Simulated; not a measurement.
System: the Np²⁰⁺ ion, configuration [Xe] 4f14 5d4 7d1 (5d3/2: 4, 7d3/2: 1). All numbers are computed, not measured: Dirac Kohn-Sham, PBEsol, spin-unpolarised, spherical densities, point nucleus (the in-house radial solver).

```
Z 93
configuration [Xe] 4f14 5d4 7d1
relativity Dirac
functional pbe_sol,pbe_sol
spin unpolarised
j_filling energy
nucleus point
c 137.035999084
```

Wanted: the large and small radial components of the 5p3/2 spinor.

The spinor has κ = −2: the large component has l = 1 and 3 radial nodes (r = 0.0616, 0.174 and 0.407 bohr), the small one has l = 2. The small component carries 0.11 % of the norm; ⟨r⟩ = 0.712 bohr and the eigenvalue is −607.8 eV.

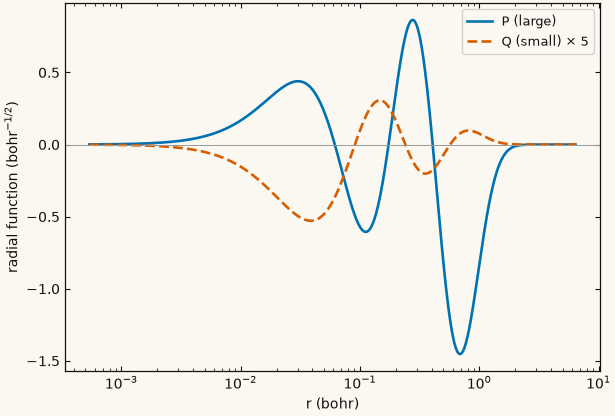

Cost: the run behind this took 0.17 s on one thread (processor not recorded).
